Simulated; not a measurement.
# Single-point calculation of GeSiH6O

System: GeSiH6O, multiplicity 3, SMILES [OH][GeH2][SiH3].
Method: r2SCAN/cc-pVDZ, UKS.

The geometry is that of the parent species in another charge or spin state. The geometry comes from this level: PBE0-D4/def2-TZVP.

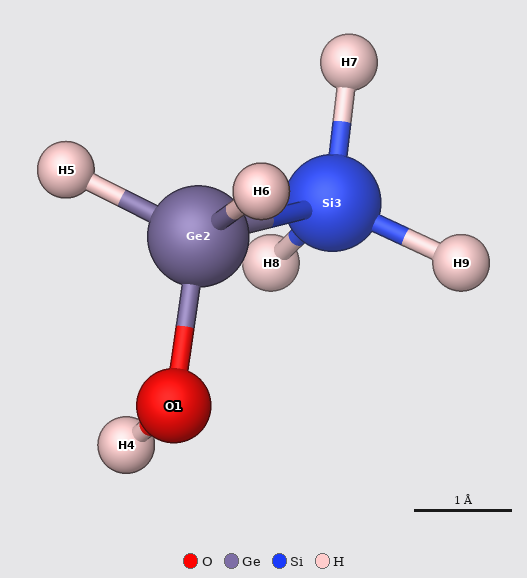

The structure as given in the input (ball-and-stick view, seen at a tilt; atoms are numbered from 1 in the order of the input). Sticks mark near contacts. Bond lengths as drawn: Ge–H 1.54 to 1.55 Å, Ge–O 1.79 Å, Ge–Si 2.39 Å, H–O 0.96 Å and H–Si 1.49 Å.

Summary

- outcome: converged
- total energy: −2445.025709 hartree
- basis functions: 89
- ⟨S²⟩: 2.006
- SCF solution under orbital rotations: stable
- HOMO (either spin): −1.78 eV
- LUMO (either spin): −6.46 eV
- hardware: 1 thread of Arm Neoverse V1, 24 GiB of memory available, shared host
- wall time: 49 s
- peak memory: 0.47 GiB

Input file
```yaml
crystal:
  periodic: [false, false, false]
  atoms:
    - symbol: O
      position_ang: [-1.665400, 1.003200, -0.854800]
    - symbol: Ge
      position_ang: [0.086300, 0.899600, -0.495500]
    - symbol: Si
      position_ang: [0.525800, -1.010700, 0.870400]
    - symbol: H
      position_ang: [-1.973400, 0.267900, -1.389000]
    - symbol: H
      position_ang: [0.873700, 0.832100, -1.824400]
    - symbol: H
      position_ang: [0.388100, 2.226700, 0.215900]
    - symbol: H
      position_ang: [1.986000, -1.132800, 1.128400]
    - symbol: H
      position_ang: [0.060100, -2.236200, 0.166300]
    - symbol: H
      position_ang: [-0.192800, -0.896100, 2.165800]
basis:
  gaussian:
    orbitals: cc-pVDZ
magnetization:
  spin_polarized: true
  initial_magnetization: 2
hamiltonian:
  xc: r2scan
accuracy: high
output:
  orbitals: {seedname: orbitals}
```

Launch command:
```bash
dft run molecule.yaml --threads 1 --pin off --max-ram 3480MiB --events-out events.jsonl --progress --plain --runs-dir runs
```

Log
```
Functional definition: r2SCAN
  name "r2SCAN"
  parameter k0 = 0.174
  parameter k1 = 0.065
  parameter a1 = 4.9479
  exchange = r2scan_x(k0 = k0, k1 = k1, a1 = a1)
  correlation = r2scan_c
2066 factors; integrals over basis functions are off by at most 4.7e-9 eV
mean field evaluation 1: about -66527.0622 eV, gradient 3.7e1 eV
mean field evaluation 2: about -66455.1658 eV, gradient 1.2e2 eV
mean field evaluation 4: about -66529.0693 eV, gradient 2.3e1 eV
mean field evaluation 8: about -66532.5432 eV, gradient 5.0e-1 eV
mean field evaluation 16: about -66532.5389 eV, gradient 5.7e-4 eV
mean field evaluation 32: about -66532.5389 eV, gradient 5.2e-8 eV
mean field -66532.53893362 eV, -2445.0257084359 hartree, gradient 5.2e-8 eV, S^2 2.006255; 6 other end points of the search recorded, 0 dependent functions left out
reference -66532.53893624 eV, -2445.0257085321 hartree; 31, 29 occupied and 58, 60 virtual orbitals, 2066 factors
Total energy: -66532.53893624 eV, -2445.0257085321 hartree
```
